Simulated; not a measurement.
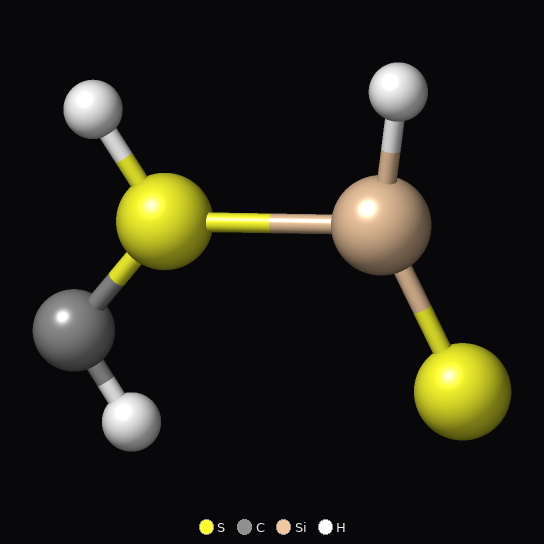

Charge +1, singlet. The computed structure is the end point of a PBE0-D4/def2-TZVP optimisation. No frequency run is at hand to confirm it as a minimum. Level of theory: RKS PBE0-D4/def2-TZVPP.

Estimate the HOMO–LUMO gap.

Answer. 3.86 eV.

Estimate the HOMO energy (Kohn–Sham orbital).

Answer. −12.72 eV.

What is the dispersion correction?

Answer. −15.9 kJ/mol.

Cost: the PBE0-D4/def2-TZVPP run behind this (7 atoms in its input) took 4.1 s of wall time on 2 threads of Arm Neoverse V1. The host was shared with other jobs. The program was a development build.
